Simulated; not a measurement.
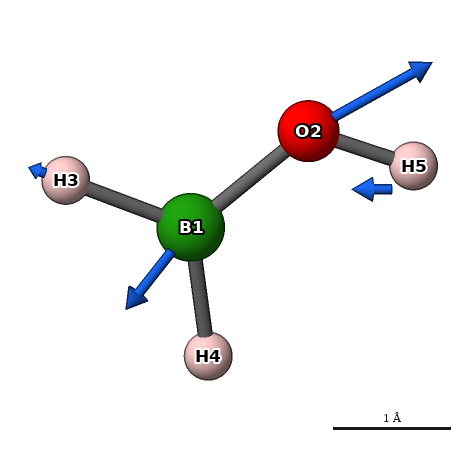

Arrows show the forces on the atoms, 0.4 Å of arrow for 1 eV/Å; forces under a tenth of the largest aren't drawn. Level of theory: RHF-CCSD(T) (frozen core)/def2-TZVPP.

On which atom is the force largest, and how large is it?

Answer. On O2: 2.45 eV/Å.

Along which bond is the force strongest?

Answer. B1–O2, now 1.318 Å: the forces push its atoms apart, so a first step downhill lengthens it.

List the force components in the frame of the picture (x right, y up, z towards the viewer), in eV/Å.

```csv
atom,Fx,Fy,Fz
B1,−1.00,−1.26,−0.28
O2,2.14,1.19,0.16
H3,−0.37,0.13,0.07
H4,0.10,−0.06,−0.08
H5,−0.87,0.00,0.13
```

Cost: the CCSD(T)/def2-TZVPP run behind this (5 atoms in its input) took 5.5 s of wall time on 4 threads (processor not recorded). The program was a development build.
